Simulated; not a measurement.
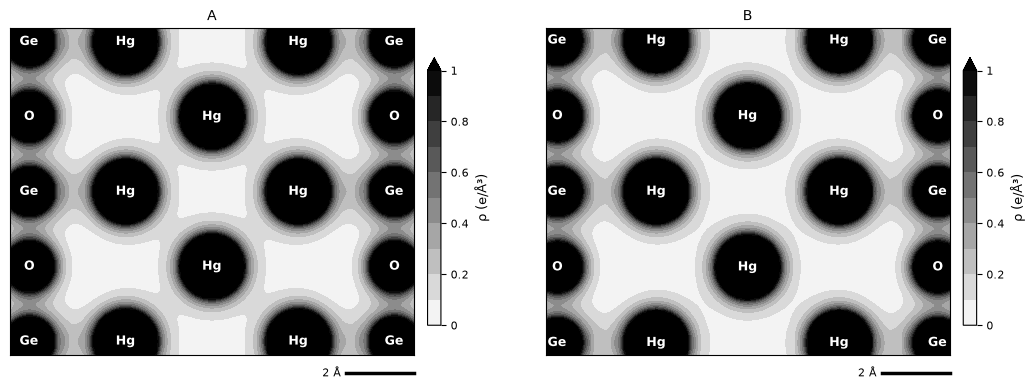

Hg3GeO. The valence pseudo-density of two cells that differ in size and shape, on the (110) plane of each (indices in the axes of the calculation cell), at one length scale and on one colour scale: B has 22.4 Å³ an atom and A 21.1.

Theory: DFT PBE, scalar-relativistic, plane waves, PAW.

Core electrons are frozen (PAW), and the valence fields are smoothed inside the atomic spheres.

The larger cell:

```
Ge Hg O
1.0
     3.15638    0.00000    0.00000
     0.00000    3.15638    0.00000
     0.00000    0.00000   11.22801
Ge Hg O
1 3 1
Direct
  0.00000 0.00000 0.50000
  0.00000 0.00000 0.75956
  0.00000 0.00000 0.24044
  0.50000 0.50000 0.00000
  0.50000 0.50000 0.50000
```

The smaller cell: a = 3.126 Å, b = 3.126 Å, c = 10.777 Å, α = 90.00°, β = 90.00°, γ = 90.00°.

### What changes from the larger cell to the smaller?

From the larger cell to the smaller, the shortest Hg–Ge contact goes from 2.91 to 2.84 Å, and the density at its midpoint from 0.2 to 0.3 e/Å³; Ge–O goes from 2.23 to 2.21 Å; the pressure goes from −0.7 to 0.9 GPa.

Run times: of two timed runs behind this (PBE fixed-volume relaxation; inputs of 5 atoms), the shorter took 70 s of wall time and the longer 74 s, on one thread of Intel Xeon at 2.7 GHz. The hosts were shared, and the program was a development build.
